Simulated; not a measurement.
# Cl3FH2O2Ta: the cost of one run

All numbers below are computed with an electronic-structure code (UKS PBE/def2-SVP).

1 further run of the same task is left out (it didn't finish).

## Step 1: Starting point

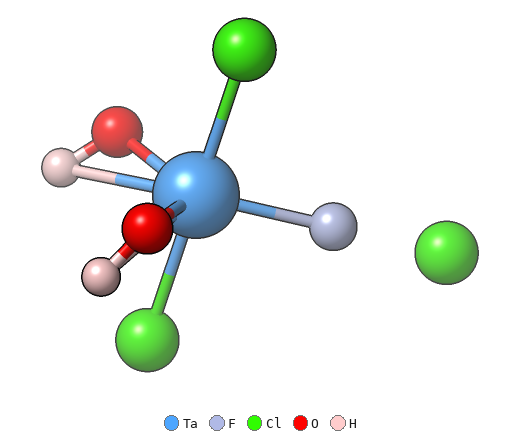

Start, viewed from a chosen angle; tantalum blue, fluorine light blue, chlorine green, oxygen red, hydrogen pink.

As a file:

```xyz
9

Ta    0.0000    0.0000    0.0000
F     2.1800    0.0000    0.0000
Cl    0.0000    0.0000    2.4700
Cl    0.0000    0.0000   -2.4700
O    -1.0100    1.7493    0.0000
H    -1.4859    1.8638    0.8834
O    -1.0100   -1.7493    0.0000
H    -1.6563   -1.7655    0.7760
Cl    3.9800    0.0000    0.0000
```

## Step 2: Pulling towards end A

Springs on the bonds that form and break draw the guess towards this end; the thresholds are loose.

File input.yaml:

```yaml
crystal:
  periodic: [false, false, false]
  atoms:
    - { symbol: Ta, position_ang: [0.0, 0.0, 0.0] }
    - { symbol: F, position_ang: [2.18, 0.0, 0.0] }
    - { symbol: Cl, position_ang: [0.0, 0.0, 2.47] }
    - { symbol: Cl, position_ang: [0.0, 0.0, -2.47] }
    - { symbol: O, position_ang: [-1.01, 1.7493, 0.0] }
    - { symbol: H, position_ang: [-1.4859, 1.8638, 0.8834] }
    - { symbol: O, position_ang: [-1.01, -1.7493, 0.0] }
    - { symbol: H, position_ang: [-1.6563, -1.7655, 0.776] }
    - { symbol: Cl, position_ang: [3.98, 0.0, 0.0] }
magnetization:
  spin_polarized: true
  initial_magnetization: 1
basis:
  gaussian: { orbitals: def2-SVP }
hamiltonian:
  xc: pbe
relax:
  f_tol: 0.15
  max_steps: 25
  restrain:
    - { distance: [1, 8], at: 2.7, k: 30.0 }
    - { distance: [0, 1], at: 1.93, k: 30.0 }
```

Run with:

```sh
dft run input.yaml --threads 4 --pin off --max-ram 5120MiB --backend cpu --events-out ev --progress --plain --runs-dir out
```

What time and memory should one allow on 4 threads of Arm Neoverse V2, shared host?

About 70 s, with a peak of 0.42 GiB.
